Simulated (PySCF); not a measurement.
**NMR shielding calculation of C6H11F**

System: C6H11F.
Method: GIAO PBE0/pcSseg-1 NMR shielding, non-relativistic, gas phase (PySCF 2.14.0).

The geometry comes from this level: GFN2-xTB. Figures and captions count atoms from 1; the log counts them from 0 in places.

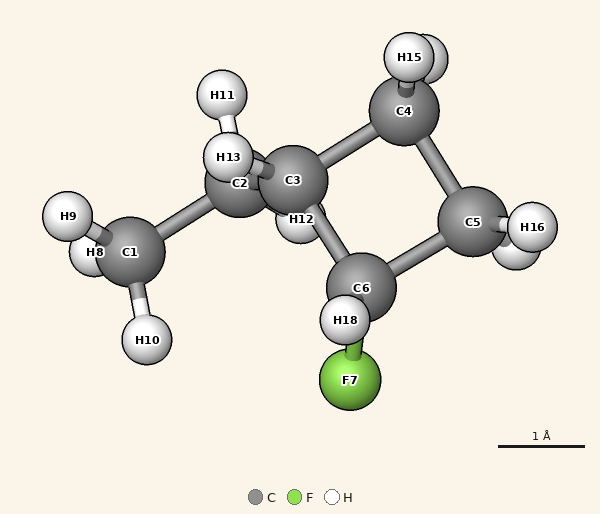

**Figure 1.** The structure as given in the input (ball-and-stick view, seen at a tilt; atoms are numbered from 1 in the order of the input).

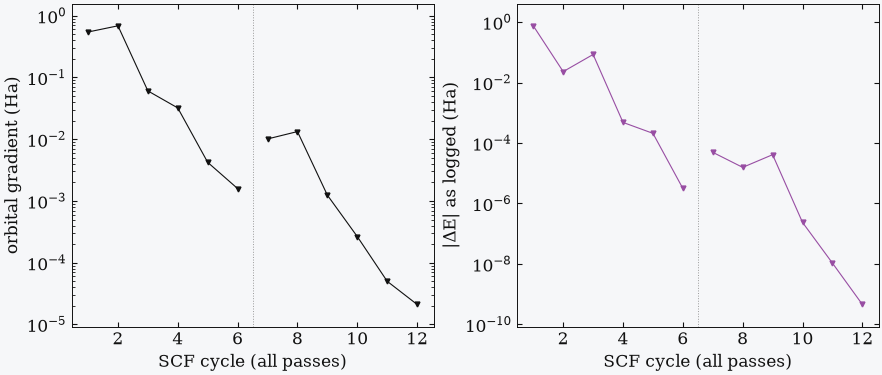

**Figure 2.** Convergence of the self-consistent field: orbital gradient and size of the energy change against the SCF cycle. The dotted line marks the change from a coarse to the final integration grid. The first 6 cycles use a coarse grid, the final grid takes over at cycle 7, and the field converges after 12 cycles in all.

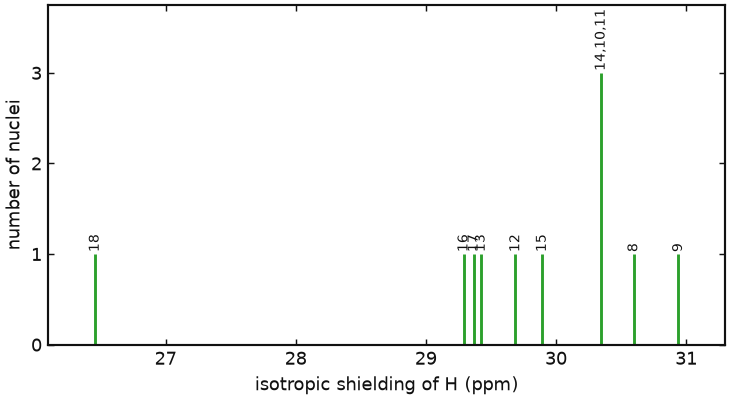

**Figure 3.** Isotropic shieldings of the hydrogen nuclei in this fixed geometry, labelled by atom number; shielding grows to the right, so chemical shift grows to the left. The least shielded is H18 (26.5 ppm), the most shielded H9 (30.9 ppm).

These pictures come from the run below.

**Input file**
```
{"job": {"kind": "nmr", "xc": "PBE0", "basis": "pcSseg-1"}, "charge": 0, "multiplicity": 1}
C      2.306699    -0.449014     0.002477
C      1.081351     0.220814     0.612723
C     -0.013872     0.460901    -0.419024
C     -1.278145     1.141999     0.145917
C     -2.044217    -0.185140     0.032368
C     -0.874202    -0.775000    -0.759245
F     -0.415858    -1.980120    -0.283312
H      3.069349    -0.601836     0.762045
H      2.727036     0.170050    -0.787895
H      2.041375    -1.415840    -0.416496
H      1.366685     1.184043     1.043795
H      0.687527    -0.405296     1.415052
H      0.412679     0.949063    -1.297921
H     -1.171925     1.533650     1.154865
H     -1.672767     1.923794    -0.498500
H     -2.999235    -0.154637    -0.485915
H     -2.169875    -0.688841     0.987723
H     -1.061366    -0.922270    -1.826981
```

The first line tells a small driver script what to run in PySCF; the rest is the geometry in Å.

Run as:
```bash
OMP_NUM_THREADS=1 python <driver script> task.json out
```

**What the program printed**
```
coarse grid: 14424 points
cycle   1  E = -334.5460083576  dE =  7.525e-01  |g| = 5.445e-01  |ddm| = 3.637e+00
cycle   2  E = -334.5230174346  dE =  2.299e-02  |g| = 6.861e-01  |ddm| = 9.300e-01
cycle   3  E = -334.6077691595  dE = -8.475e-02  |g| = 6.057e-02  |ddm| = 5.170e-01
cycle   4  E = -334.6082488828  dE = -4.797e-04  |g| = 3.207e-02  |ddm| = 6.158e-02
cycle   5  E = -334.6084575389  dE = -2.087e-04  |g| = 4.218e-03  |ddm| = 2.836e-02
cycle   6  E = -334.6084606764  dE = -3.138e-06  |g| = 1.586e-03  |ddm| = 5.251e-03
final grid: 137944 points
cycle   7  E = -334.6593671272  dE = -4.919e-05  |g| = 1.009e-02  |ddm| = 3.517e-02
cycle   8  E = -334.6593514843  dE =  1.564e-05  |g| = 1.329e-02  |ddm| = 2.039e-02
cycle   9  E = -334.6593925777  dE = -4.109e-05  |g| = 1.241e-03  |ddm| = 1.135e-02
cycle  10  E = -334.6593928140  dE = -2.363e-07  |g| = 2.649e-04  |ddm| = 1.042e-03
cycle  11  E = -334.6593928247  dE = -1.066e-08  |g| = 4.998e-05  |ddm| = 2.071e-04
cycle  12  E = -334.6593928251  dE = -4.567e-10  |g| = 2.106e-05  |ddm| = 6.373e-05
converged SCF energy = -334.6593928251

GIAO shielding tensors (ppm)
atom      isotropic    diamagn.    paramagn.     s11        s22        s33       span
  0 C      170.438     246.199     -75.760    157.105    166.399    187.811     30.706
  1 C      158.036     246.387     -88.351    138.033    160.464    175.611     37.578
  2 C      142.456     250.798    -108.342    128.989    144.732    153.648     24.659
  3 C      166.826     249.576     -82.749    147.748    167.286    185.444     37.696
  4 C      157.388     252.546     -95.159    137.912    151.112    183.140     45.228
  5 C       96.736     242.150    -145.414     60.224     80.702    149.281     89.057
  6 F      383.356     474.642     -91.286    333.337    388.204    428.527     95.190
  7 H       30.596      28.159       2.438     25.949     27.656     38.184     12.236
  8 H       30.940      29.618       1.322     26.859     28.753     37.208     10.350
  9 H       30.354      30.017       0.337     24.932     30.823     35.308     10.376
 10 H       30.362      31.284      -0.922     25.194     29.847     36.045     10.851
 11 H       29.688      31.842      -2.154     26.408     29.530     33.126      6.718
 12 H       29.423      33.613      -4.190     25.725     29.306     33.238      7.513
 13 H       30.319      30.902      -0.584     26.995     28.212     35.750      8.756
 14 H       29.893      30.717      -0.824     26.689     27.087     35.904      9.215
 15 H       29.290      29.384      -0.094     25.722     26.766     35.384      9.662
 16 H       29.368      30.390      -1.022     26.748     27.263     34.093      7.345
 17 H       26.457      30.428      -3.971     22.904     26.873     29.595      6.691
```

**Summary**

| quantity | value |
| --- | --- |
| outcome | converged |
| total energy | −334.659393 hartree |
| HOMO | −8.33 eV |
| LUMO | 1.28 eV |
| dipole moment | 1.64 D |
| isotropic shielding, C | 96.7 to 170.4 ppm |
| isotropic shielding, F | 383.4 ppm |
| isotropic shielding, H | 26.5 to 30.9 ppm |
| hardware | 1 CPU thread, shared host |
| wall time | 24 s |
| peak memory | 0.85 GiB |

Hardware used: one thread of Arm Neoverse V1. The machine was shared with other jobs.
